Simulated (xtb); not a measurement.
**Single-point calculation of GeH$_{2}$**

System: GeH$_{2}$, SMILES [GeH2].
Method: GFN1-xTB (xtb 6.7.1).

The geometry comes from this level: PBE0-D4/def2-TZVP.

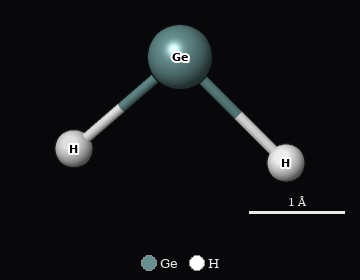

The input geometry (ball-and-stick view, seen at a tilt). Sticks mark near contacts. Bond lengths as drawn: Ge–H 1.59 Å.

## Input file (mol.coord)
```
$coord
     -1.077332863649      0.765528053086     -0.498320779064  ge
      1.479655555582      1.405200346272      0.961870597435  h
     -0.402322691933     -2.170728399358     -0.463549818371  h
$end
```

## File xcontrol
```
$chrg 0
$spin 0
$scc
   broydamp=1.0
$end
```

Run on 1 thread of Intel Xeon @ 2.70GHz, 189 GiB of memory available, shared host.

Launched with:
```bash
xtb mol.coord --gfn 1 -I xcontrol -P 1 > mol.out
```

## Output
```
* xtb version 6.7.1
   ID    Z sym.   atoms
    1   32 ge     1
    2    1 h      2, 3

           -------------------------------------------------
          |                Calculation Setup                |
           -------------------------------------------------

          program call               : xtb mol.coord --gfn 1 -I xcontrol -P 1
          coordinate file            : mol.coord
          omp threads                :                     1

           -------------------------------------------------
          |                 G F N 1 - x T B                 |
           -------------------------------------------------

      * Hamiltonian:
        H0-scaling (s, p, d)           1.850000    2.250000    2.000000
        zeta-weighting                 0.000000
      * Dispersion:
        s8                             2.400000
        a1                             0.630000
        a2                             5.000000
        s9                             0.000000
      * Repulsion:
        kExp                           1.500000
        rExp                           1.000000
      * Coulomb:
        alpha                          2.000000
        third order                    atomic
        anisotropic                    false
      * Halogen bond correction:
        rad-scale                      1.300000
        damping                        0.440000

          ...................................................
          :                      SETUP                      :
          :.................................................:
          :  # basis functions                  14          :
          :  # atomic orbitals                  13          :
          :  # shells                            7          :
          :  # electrons                         6          :
          :  # halogen bonds                     0          :
          :  max. iterations                   250          :
          :  Hamiltonian                  GFN1-xTB          :
          :  restarted?                      false          :
          :  GBSA solvation                  false          :
          :  PC potential                    false          :
          :  electronic temp.          300.0000000     K    :
          :  accuracy                    1.0000000          :
          :  -> integral cutoff          0.2500000E+02      :
          :  -> integral neglect         0.1000000E-07      :
          :  -> SCF convergence          0.1000000E-05 Eh   :
          :  -> wf. convergence          0.2000000E-04 e    :
          :  Broyden damping             1.0000000          :
          :  net charge                          0          :
          :  unpaired electrons                  0          :
          ...................................................

 iter      E             dE          RMSdq      gap      omega  full diag
   1     -2.6731335 -0.267313E+01  0.287E+00    2.20       0.0  T
   2     -2.6625420  0.105915E-01  0.323E+00    2.09       1.0  T
   3     -2.6939665 -0.314245E-01  0.472E-01    2.43       1.0  T
   4     -2.6940799 -0.113437E-03  0.152E-01    2.39       1.0  T
   5     -2.6941573 -0.773621E-04  0.338E-02    2.39       1.7  T
   6     -2.6941586 -0.133197E-05  0.158E-03    2.39      36.6  T
   7     -2.6941586 -0.295824E-08  0.208E-05    2.39    2776.6  T
   8     -2.6941586 -0.259792E-12  0.303E-06    2.39   19028.4  T

   *** convergence criteria satisfied after 8 iterations ***

         #    Occupation            Energy/Eh            Energy/eV
      -------------------------------------------------------------
         1        2.0000           -0.5809133             -15.8075
         2        2.0000           -0.4456054             -12.1255
         3        2.0000           -0.3998155             -10.8795 (HOMO)
         4                         -0.3121547              -8.4942 (LUMO)
         5                         -0.2181592              -5.9364
         6                         -0.1900485              -5.1715
         7                         -0.1735207              -4.7217
         8                         -0.1735207              -4.7217
       ...                                ...                  ...
        13                          0.2774810               7.5506
      -------------------------------------------------------------
                  HL-Gap            0.0876608 Eh            2.3854 eV
             Fermi-level           -0.3559851 Eh           -9.6868 eV

 SCC (total)                   0 d,  0 h,  0 min,  0.003 sec
 SCC setup                      ...        0 min,  0.000 sec (  3.480%)
 Dispersion                     ...        0 min,  0.000 sec (  1.138%)
 classical contributions        ...        0 min,  0.000 sec (  0.785%)
 integral evaluation            ...        0 min,  0.001 sec ( 23.279%)
 iterations                     ...        0 min,  0.001 sec ( 41.231%)
 molecular gradient             ...        0 min,  0.001 sec ( 25.426%)
 printout                       ...        0 min,  0.000 sec (  4.365%)

         :::::::::::::::::::::::::::::::::::::::::::::::::::::
         ::                     SUMMARY                     ::
         :::::::::::::::::::::::::::::::::::::::::::::::::::::
         :: total energy              -2.687700611274 Eh    ::
         :: gradient norm              0.025463801125 Eh/a0 ::
         :: HOMO-LUMO gap              2.385371179704 eV    ::
         ::.................................................::
         :: SCC energy                -2.694158646934 Eh    ::
         :: -> electrostatic           0.008051708491 Eh    ::
         :: repulsion energy           0.006782196207 Eh    ::
         :: dispersion energy         -0.000324160547 Eh    ::
         :: halogen bond corr.         0.000000000000 Eh    ::
         :: add. restraining           0.000000000000 Eh    ::
         :: total charge               0.000000000000 e     ::
         :::::::::::::::::::::::::::::::::::::::::::::::::::::

           -------------------------------------------------
          |                Property Printout                |
           -------------------------------------------------

    * Orbital Energies and Occupations

         #    Occupation            Energy/Eh            Energy/eV
      -------------------------------------------------------------
         1        2.0000           -0.5809133             -15.8075
         2        2.0000           -0.4456054             -12.1255
         3        2.0000           -0.3998155             -10.8795 (HOMO)
         4                         -0.3121547              -8.4942 (LUMO)
         5                         -0.2181592              -5.9364
         6                         -0.1900485              -5.1715
         7                         -0.1735207              -4.7217
         8                         -0.1735207              -4.7217
         9                         -0.1735207              -4.7217
        10                         -0.0580417              -1.5794
        11                         -0.0468403              -1.2746
        12                          0.2554344               6.9507
        13                          0.2774810               7.5506
      -------------------------------------------------------------
                  HL-Gap            0.0876608 Eh            2.3854 eV
             Fermi-level           -0.3559851 Eh           -9.6868 eV

  Mulliken/CM5 charges         n(s)   n(p)   n(d)
     1ge    0.21110  0.10913   1.773  1.923  0.092
     2h    -0.10556 -0.05458   1.106  0.000  0.000
     3h    -0.10554 -0.05455   1.106  0.000  0.000

Wiberg/Mayer (AO) data.
largest (>0.10) Wiberg bond orders for each atom

 ---------------------------------------------------------------------------
     #   Z sym  total        # sym  WBO       # sym  WBO       # sym  WBO
 ---------------------------------------------------------------------------
     1  32 ge   1.994 --     3 h    0.997     2 h    0.997
     2   1 h    0.998 --     1 ge   0.997
     3   1 h    0.998 --     1 ge   0.997
 ---------------------------------------------------------------------------

Topologies differ in total number of bonds
Writing topology from bond orders to xtbtopo.mol

 dipole moment from electron density (au)
     X       Y       Z
  -0.1842   0.1308  -0.0852  total (Debye):    0.614

           -------------------------------------------------
          | TOTAL ENERGY               -2.687700611274 Eh   |
          | GRADIENT NORM               0.025463801125 Eh/α |
          | HOMO-LUMO GAP               2.385371179704 eV   |
           -------------------------------------------------

------------------------------------------------------------------------
------------------------------------------------------------------------
 total:
 *  cpu-time:     0 d,  0 h,  0 min,  0.010 sec
 * ratio c/w:     0.974 speedup
 SCF:
 *  cpu-time:     0 d,  0 h,  0 min,  0.003 sec
 * ratio c/w:     0.999 speedup
```

## Results in brief

```csv
quantity,value
outcome,converged
electrons treated,6
total energy,−2.687701 hartree
dispersion energy,−0.000324 hartree
basis functions,14
HOMO,−10.88 eV
LUMO,−8.49 eV
dipole moment,0.61 D
peak memory,0.072 GiB
```
